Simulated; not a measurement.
# Run report: Hf4HS8, geometry relaxation (part 1 of 3)

The run: geometry relaxation of Hf4HS8 (slab, 13 atoms in the cell). Method and program: DFT PBE+D3(BJ), scalar-relativistic, plane waves, PAW, PAW set soft_1, spin-polarised.

The input holds or restrains some coordinates. Forces given for the steps count only the free coordinates.

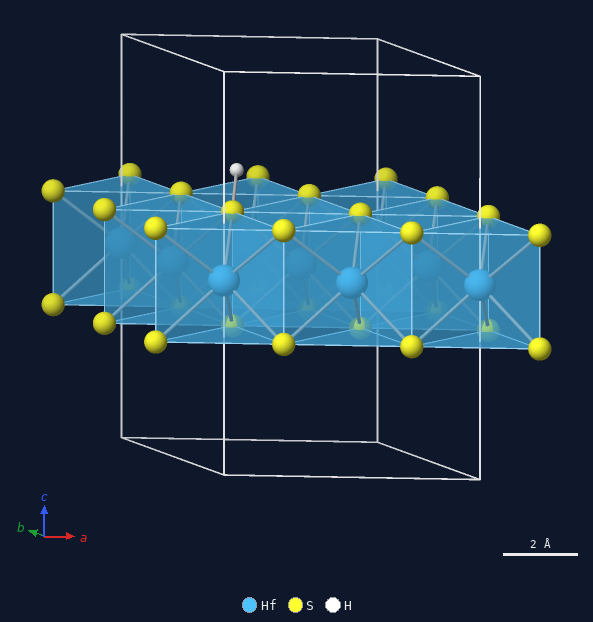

Figure 1. The structure as given in the input (polyhedral view of the cell of the calculation, with the vacuum cut short, seen slightly off an axis; polyhedra are completed across the faces of the cell). An atom can appear more than once, as a periodic image.

Input file:
```yaml
crystal:
  lattice:
    - [7.0257871855, 0.0, 0.0]
    - [-3.5128935927, 6.0845101842, 0.0]
    - [0.0, 0.0, 18.6400026982]
  atoms:
    - { symbol: Hf, position: [0.0, 0.0, 0.2988197716] }
    - { symbol: Hf, position: [0.0, 0.5, 0.2988197716] }
    - { symbol: Hf, position: [0.5, 0.0, 0.2988197716] }
    - { symbol: Hf, position: [0.5, 0.5, 0.2988197716] }
    - { symbol: S, position: [0.1666666667, 0.3333333333, 0.3830472996] }
    - { symbol: S, position: [0.1666666667, 0.8333333333, 0.3830472996] }
    - { symbol: S, position: [0.6666666667, 0.3333333333, 0.3830472996] }
    - { symbol: S, position: [0.6666666667, 0.8333333333, 0.3830472996] }
    - { symbol: S, position: [0.1666666667, 0.3333333333, 0.2145922436] }
    - { symbol: S, position: [0.1666666667, 0.8333333333, 0.2145922436] }
    - { symbol: S, position: [0.6666666667, 0.3333333333, 0.2145922436] }
    - { symbol: S, position: [0.6666666667, 0.8333333333, 0.2145922436] }
    - { symbol: H, position: [0.25, 0.5, 0.4363977215], spin: 1.0 }
basis:
  ecutwfc: 420
kpoints:
  mp_grid: { grid: [6, 6, 1] }
hamiltonian:
  xc: pbe
  pseudopotentials: { kind: paw, paw: { folder: soft_1 } }
  dispersion: d3bj
scf:
  occupations: { method: gaussian, width: 0.05 }
output:
  forces: true
  eigenvalues: true
  populations: true
  write_density: true
  write_potential: true
  elf: true
  volumetric_format: npy
magnetization:
  spin_polarized: true
relax:
  adjacent_minimum: "off"
  f_tol: 0.025
  max_steps: 16
  constraints:
    - { sites: [0, 1, 2, 3, 4, 5, 6, 7, 8, 9, 10, 11] }
    - { sites: [12], fix: xy }
efield:
  axis: 3
  dipole_correction: true
  ramp_width: 0.04
```

Hardware: 2 threads of AMD EPYC (Zen 5), 32 GiB of memory available, shared host.

Launched with:
```bash
dft run input.yaml --threads 2 --pin off --max-ram 6144MiB --backend cpu --events-out ev --progress --plain --runs-dir out
```

Output:
```
Engine: dft, x86_64-unknown-linux-gnu
Pseudopotentials: kind: paw
Pseudopotential: Hf, paw, valence charge 26, recommended cutoff 420 eV (normal), [file]
Pseudopotential: S, paw, valence charge 6, recommended cutoff 420 eV (normal), [file]
Pseudopotential: H, paw, valence charge 1, recommended cutoff 420 eV (normal), [file]
Functional definition: PBE
  parameter kappa = 0.804
  parameter beta = 0.06672455060314922
  exchange = pbe_x(kappa = kappa, mu = beta*pi^2/3)
  correlation = pbe_c(beta = beta)
Crystal: 13 atoms, lattice volume = 796.832 Å³
Basis set: ecut = 420 eV, 15537 PW (Γ), exchange–correlation on 96×96×250 points (8 copies of the dense FFT grid, shifted against one another)
Bands: 93, of which v1, the nominal top of the filled ones, is band 77 counted from 1 (76 counted from 0)
Symmetry: 2 space group operations
k-points: 13 of 36 (time reversal used)
Non-local potential: Hf, projectors of the file, l = 0: 3, l = 1: 2, l = 2: 2, l = 3: 3
Non-local potential: S, projectors of the file, l = 0: 2, l = 1: 2, l = 2: 1
Non-local potential: H, projectors of the file, l = 0: 2, l = 1: 1
PAW form: soft (Blöchl's): semilocal exchange-correlation on the pseudo side does not see the compensation charge
PAW one-centre angular grid: Hf, 590 points (default); XC on 64 Gauss nodes
PAW one-centre angular grid: S, 110 points (default); XC on 64 Gauss nodes
PAW one-centre angular grid: H, 110 points (default); XC on 64 Gauss nodes
Initial density: superposition of atomic densities (neutral atoms: chi_scale 0, normalization atom)
Starting moments: Σ|m| = 1 μB on 1 of 13 sites
Initial wavefunctions: pseudopotential atomic-orbital guess
Functional: x = pbe(κ = 0.804, μ = 0.2195149727645171), c = pbe(β = 0.06672455060314922)
SCF iter   1: F=—  HF=-70142.392769 eV  |F-HF|=—  |Δ(HF+E_count)|=         —  Δρ=1.62e-2 (↑1.62e-2 ↓1.61e-2)  dr2=1.27e1  dr2_m=2.54e-1  M=0.192 μB ∫|m|=0.435 μB  β_m=0.30  ethr=3.10e-3  p=0.000 e·Å  D=3.15e-6 V/Å  ΔV_dip=-0.00 eV  dr2_dipole=1.90e-1  V_vac-E_F(+/−)=6.08/6.08 eV  ⟨swp⟩=7.9  Hψ=10943  notcnv=0  defer=38
efield: sawtooth ramp at fractional position 0.8055 (placed from the atoms, in the widest stretch of the axis that holds none; the zero of the levels goes with the place), width 0.0400; the density the first Hamiltonian is built on has a dipole p = 0.000 e·Å; the dipole correction subtracts the counter field D = 3.15e-6 V/Å, which shifts the + side's vacuum level by -0.00 eV against the − side's; the planar-averaged density in the ramp window peaks in size at 3.3e-6 e/Å³
preconditioner: auto → LDOS  [metal: Δε(μ)=0.009 eV  Ē_g=11.510 eV  σ=0.050 eV  W_gap=0.10  n_scr=126 (ndim 8)  ℏωp=14.5 eV  f_vac=0.642  D(μ)=11.35/eV (n_scr^D=50)]
spin=Collinear: LDOS preconditioning applied to the charge; magnetization (m = ρ↑ − ρ↓) channel mixes plain (no charge-response kernel on spin).
SCF iter   2: F=—  HF=-70140.405522 eV  |F-HF|=—  |Δ(HF+E_count)|=    1.99e0  Δρ=1.14e-2 (↑1.11e-2 ↓1.14e-2)  dr2=5.85e0  dr2_m=1.54e-1  M=0.195 μB ∫|m|=0.384 μB  β_m=0.30  ethr=3.10e-3  p=0.051 e·Å  D=1.17e-2 V/Å  ΔV_dip=-0.22 eV  dr2_dipole=1.08e-1  V_vac-E_F(+/−)=5.54/5.76 eV  ⟨swp⟩=2.4  Hψ=3603  notcnv=0  defer=251  κ⁻¹=1.0e0(r=1)
SCF iter   3: F=—  HF=-70139.308857 eV  |F-HF|=—  |Δ(HF+E_count)|=    1.10e0  Δρ=6.79e-3 (↑6.33e-3 ↓6.79e-3)  dr2=1.53e0  dr2_m=8.81e-2  M=0.191 μB ∫|m|=0.347 μB  β_m=0.30  ethr=3.10e-3  p=0.133 e·Å  D=3.03e-2 V/Å  ΔV_dip=-0.56 eV  dr2_dipole=2.45e-2  V_vac-E_F(+/−)=4.88/5.44 eV  ⟨swp⟩=2.9  Hψ=3975  notcnv=0  defer=251  κ⁻¹=1.3e-2(r=2)
SCF iter   4: F=—  HF=-70139.299201 eV  |F-HF|=—  |Δ(HF+E_count)|=   9.66e-3  Δρ=3.30e-3 (↑3.21e-3 ↓3.30e-3)  dr2=1.01e-1  dr2_m=5.15e-2  M=0.206 μB ∫|m|=0.327 μB  β_m=0.30  ethr=9.97e-4  p=0.188 e·Å  D=4.26e-2 V/Å  ΔV_dip=-0.79 eV  dr2_dipole=2.08e-4  V_vac-E_F(+/−)=4.86/5.66 eV  ⟨swp⟩=3.3  Hψ=3635  notcnv=0  defer=255  κ⁻¹=1.5e-3(r=3)
SCF iter   5: F=—  HF=-70139.347085 eV  |F-HF|=—  |Δ(HF+E_count)|=   4.79e-2  Δρ=2.57e-3 (↑2.41e-3 ↓2.57e-3)  dr2=5.58e-2  dr2_m=3.14e-2  M=0.217 μB ∫|m|=0.312 μB  β_m=0.30  ethr=6.58e-5  p=0.188 e·Å  D=4.27e-2 V/Å  ΔV_dip=-0.80 eV  dr2_dipole=2.01e-9  V_vac-E_F(+/−)=4.89/5.68 eV  ⟨swp⟩=2.5  Hψ=3913  notcnv=0  defer=255  κ⁻¹=1.4e-3(r=4)
SCF iter   6: F=—  HF=-70139.396124 eV  |F-HF|=—  |Δ(HF+E_count)|=   4.90e-2  Δρ=1.81e-3 (↑1.66e-3 ↓1.81e-3)  dr2=1.40e-2  dr2_m=1.94e-2  M=0.234 μB ∫|m|=0.310 μB  β_m=0.30  ethr=3.64e-5  p=0.182 e·Å  D=4.13e-2 V/Å  ΔV_dip=-0.77 eV  dr2_dipole=4.00e-5  V_vac-E_F(+/−)=4.98/5.75 eV  ⟨swp⟩=2.1  Hψ=3928  notcnv=0  defer=255  κ⁻¹=2.8e-4(r=5)
SCF iter   7: F=—  HF=-70139.412596 eV  |F-HF|=—  |Δ(HF+E_count)|=   1.65e-2  Δρ=1.39e-3 (↑1.31e-3 ↓1.39e-3)  dr2=4.74e-3  dr2_m=1.21e-2  M=0.254 μB ∫|m|=0.316 μB  β_m=0.30  ethr=9.16e-6  p=0.180 e·Å  D=4.10e-2 V/Å  ΔV_dip=-0.76 eV  dr2_dipole=1.06e-4  V_vac-E_F(+/−)=5.01/5.77 eV  ⟨swp⟩=2.0  Hψ=4079  notcnv=0  defer=255  κ⁻¹=7.2e-5(r=6)
SCF iter   8: F=—  HF=-70139.425892 eV  |F-HF|=—  |Δ(HF+E_count)|=   1.33e-2  Δρ=1.07e-3 (↑1.00e-3 ↓1.07e-3)  dr2=1.28e-3  dr2_m=7.59e-3  M=0.277 μB ∫|m|=0.328 μB  β_m=1.20  ethr=3.10e-6  p=0.177 e·Å  D=4.01e-2 V/Å  ΔV_dip=-0.75 eV  dr2_dipole=5.48e-7  V_vac-E_F(+/−)=5.03/5.78 eV  ⟨swp⟩=2.9  Hψ=4110  notcnv=0  defer=254
Mixer restart at iter 8: flushing history
spin-set hold released at iteration 8 (site moments contracting): the magnetisation degrees of freedom join the quasi-Newton model from the next iteration; the mixer history was flushed
SCF iter   9: F=—  HF=-70139.440984 eV  |F-HF|=—  |Δ(HF+E_count)|=   1.51e-2  Δρ=3.44e-4 (↑2.93e-4 ↓3.44e-4)  dr2=1.08e-3  dr2_m=5.76e-4  M=0.381 μB ∫|m|=0.401 μB  β_m=0.33  ethr=8.40e-7  p=0.177 e·Å  D=4.02e-2 V/Å  ΔV_dip=-0.75 eV  dr2_dipole=4.19e-6  V_vac-E_F(+/−)=5.03/5.78 eV  ⟨swp⟩=4.0  Hψ=5924  notcnv=0  defer=248
density mixer auto → msr1: a metal under ldos (density of states about μ 0.59 of a free-electron gas's, 126 screened modes)
SCF iter  10: F=—  HF=-70139.442932 eV  |F-HF|=—  |Δ(HF+E_count)|=   1.95e-3  Δρ=2.79e-4 (↑2.59e-4 ↓2.79e-4)  dr2=7.95e-4  dr2_m=4.28e-4  M=0.438 μB ∫|m|=0.455 μB  β_m=0.67  ethr=7.07e-7  p=0.177 e·Å  D=4.02e-2 V/Å  ΔV_dip=-0.75 eV  dr2_dipole=4.86e-6  V_vac-E_F(+/−)=5.03/5.78 eV  ⟨swp⟩=3.0  Hψ=3766  notcnv=0  defer=248
SCF iter  11: F=—  HF=-70139.448291 eV  |F-HF|=—  |Δ(HF+E_count)|=   5.36e-3  Δρ=2.82e-4 (↑2.66e-4 ↓2.82e-4)  dr2=2.32e-4  dr2_m=5.27e-4  M=0.674 μB ∫|m|=0.700 μB  β_m=0.83  ethr=5.20e-7  p=0.176 e·Å  D=4.01e-2 V/Å  ΔV_dip=-0.75 eV  dr2_dipole=6.36e-7  V_vac-E_F(+/−)=5.04/5.79 eV  ⟨swp⟩=3.0  Hψ=4613  notcnv=0  defer=248
SCF iter  12: F=—  HF=-70139.451357 eV  |F-HF|=—  |Δ(HF+E_count)|=   3.07e-3  Δρ=2.78e-4 (↑2.68e-4 ↓2.78e-4)  dr2=1.67e-4  dr2_m=5.27e-4  M=0.800 μB ∫|m|=0.834 μB  β_m=0.92  ethr=1.52e-7  p=0.176 e·Å  D=4.00e-2 V/Å  ΔV_dip=-0.75 eV  dr2_dipole=2.16e-6  V_vac-E_F(+/−)=5.05/5.79 eV  ⟨swp⟩=3.0  Hψ=4697  notcnv=0  defer=248
SCF iter  13: F=—  HF=-70139.453796 eV  |F-HF|=—  |Δ(HF+E_count)|=   2.44e-3  Δρ=2.49e-4 (↑2.34e-4 ↓2.49e-4)  dr2=1.24e-4  dr2_m=4.09e-4  M=0.887 μB ∫|m|=0.932 μB  β_m=0.29  ethr=1.09e-7  p=0.176 e·Å  D=3.99e-2 V/Å  ΔV_dip=-0.74 eV  dr2_dipole=9.79e-7  V_vac-E_F(+/−)=5.05/5.80 eV  ⟨swp⟩=3.0  Hψ=4616  notcnv=0  defer=253
SCF iter  14: F=—  HF=-70139.455721 eV  |F-HF|=—  |Δ(HF+E_count)|=   1.93e-3  Δρ=1.80e-4 (↑1.67e-4 ↓1.80e-4)  dr2=7.00e-5  dr2_m=2.13e-4  M=0.951 μB ∫|m|=1.008 μB  β_m=0.23  ethr=8.08e-8  p=0.176 e·Å  D=3.99e-2 V/Å  ΔV_dip=-0.74 eV  dr2_dipole=8.92e-7  V_vac-E_F(+/−)=5.06/5.80 eV  ⟨swp⟩=3.0  Hψ=4764  notcnv=0  defer=253
SCF iter  15: F=—  HF=-70139.456928 eV  |F-HF|=—  |Δ(HF+E_count)|=   1.21e-3  Δρ=7.41e-5 (↑6.64e-5 ↓7.41e-5)  dr2=6.93e-5  dr2_m=2.34e-5  M=0.989 μB ∫|m|=1.065 μB  β_m=0.80  ethr=4.58e-8  p=0.175 e·Å  D=3.98e-2 V/Å  ΔV_dip=-0.74 eV  dr2_dipole=1.22e-8  V_vac-E_F(+/−)=5.07/5.81 eV  ⟨swp⟩=3.3  Hψ=5187  notcnv=0  defer=254
SCF iter  16: F=—  HF=-70139.456751 eV  |F-HF|=—  |Δ(HF+E_count)|=   1.78e-4  Δρ=1.26e-4 (↑1.21e-4 ↓1.26e-4)  dr2=1.37e-5  dr2_m=1.09e-4  M=0.998 μB ∫|m|=1.096 μB  β_m=0.90  ethr=1.02e-8  p=0.175 e·Å  D=3.98e-2 V/Å  ΔV_dip=-0.74 eV  dr2_dipole=3.92e-7  V_vac-E_F(+/−)=5.08/5.82 eV  ⟨swp⟩=23.4  Hψ=30108  notcnv=0
SCF iter  17: F=—  HF=-70139.457023 eV  |F-HF|=—  |Δ(HF+E_count)|=   2.72e-4  Δρ=5.56e-5 (↑4.88e-5 ↓5.56e-5)  dr2=9.45e-6  dr2_m=1.87e-5  M=0.990 μB ∫|m|=1.069 μB  β_m=0.82  ethr=8.96e-9  p=0.175 e·Å  D=3.98e-2 V/Å  ΔV_dip=-0.74 eV  dr2_dipole=4.50e-7  V_vac-E_F(+/−)=5.07/5.81 eV  ⟨swp⟩=19.6  Hψ=33777  notcnv=0
SCF iter  18: F=—  HF=-70139.457045 eV  |F-HF|=—  |Δ(HF+E_count)|=   2.19e-5  Δρ=4.55e-5 (↑4.32e-5 ↓4.55e-5)  dr2=2.26e-6  dr2_m=1.40e-5  M=0.991 μB ∫|m|=1.071 μB  β_m=0.86  ethr=6.18e-9  p=0.175 e·Å  D=3.98e-2 V/Å  ΔV_dip=-0.74 eV  dr2_dipole=1.15e-8  V_vac-E_F(+/−)=5.07/5.81 eV  ⟨swp⟩=14.4  Hψ=26156  notcnv=0
SCF iter  19: F=—  HF=-70139.457098 eV  |F-HF|=—  |Δ(HF+E_count)|=   5.29e-5  Δρ=9.30e-6 (↑9.30e-6 ↓8.81e-6)  dr2=2.82e-7  dr2_m=5.53e-7  M=0.994 μB ∫|m|=1.079 μB  β_m=0.93  ethr=1.48e-9  p=0.175 e·Å  D=3.98e-2 V/Å  ΔV_dip=-0.74 eV  dr2_dipole=1.01e-8  V_vac-E_F(+/−)=5.07/5.82 eV  ⟨swp⟩=15.8  Hψ=27276  notcnv=0
SCF iter  20: F=—  HF=-70139.457099 eV  |F-HF|=—  |Δ(HF+E_count)|=   1.67e-6  Δρ=6.82e-6 (↑6.58e-6 ↓6.82e-6)  dr2=1.94e-7  dr2_m=2.87e-7  M=0.994 μB ∫|m|=1.079 μB  β_m=0.82  ethr=1.84e-10  p=0.175 e·Å  D=3.98e-2 V/Å  ΔV_dip=-0.74 eV  dr2_dipole=9.12e-10  V_vac-E_F(+/−)=5.07/5.82 eV  ⟨swp⟩=12.4  Hψ=22226  notcnv=0
SCF iter  21: F=—  HF=-70139.457100 eV  |F-HF|=—  |Δ(HF+E_count)|=   9.30e-7  Δρ=2.68e-6 (↑2.68e-6 ↓2.44e-6)  dr2=6.78e-8  dr2_m=4.02e-8  M=0.994 μB ∫|m|=1.080 μB  β_m=0.80  ethr=1.27e-10  p=0.175 e·Å  D=3.98e-2 V/Å  ΔV_dip=-0.74 eV  dr2_dipole=5.37e-10  V_vac-E_F(+/−)=5.07/5.82 eV  ⟨swp⟩=12.1  Hψ=21553  notcnv=0
SCF iter  22: F=-70139.457100 eV  HF=-70139.457100 eV  |F-HF|=2.57e-8  |Δ(HF+E_count)|=   1.91e-7  Δρ=7.26e-7 (↑7.26e-7 ↓5.12e-7)  dr2=1.14e-8  dr2_m=1.16e-9  M=0.994 μB ∫|m|=1.080 μB  ethr=4.43e-11  p=0.175 e·Å  D=3.98e-2 V/Å  ΔV_dip=-0.74 eV  dr2_dipole=1.40e-11  V_vac-E_F(+/−)=5.07/5.82 eV  ⟨swp⟩=11.5  Hψ=19481  notcnv=0
SCF 1 converged in 22 iterations: F = -70139.457100 eV  dr2 = 1.14e-8
  greatest PAW one-centre occupation: 0.999 electrons in one spin orbital (limit 2), on the Hf atom at site 2 (counted from 0), in its partial waves of l = 0
relax step   1: F+E_penalty+E_count = -70139.45710040 eV  Δ(F+E_penalty+E_count) = +0.000e0 eV  max|allowed force component| = 3.504e-1 eV/Å  Δτ_max = 0.0000 Å  (22 SCF iters, dr2 threshold 1.56e-5 eV, accepted)
Initial density: handed on by an earlier stage of this run
Starting moments: Σ|m| = 1 μB on 1 of 13 sites; this step starts from the density that it was given
Initial wavefunctions: those handed on with the density
iter 1 solved again at ethr=3.48e-7 eV; its pass at ethr=3.10e-3 eV (dr2=5.33e-4 eV) is discarded
```
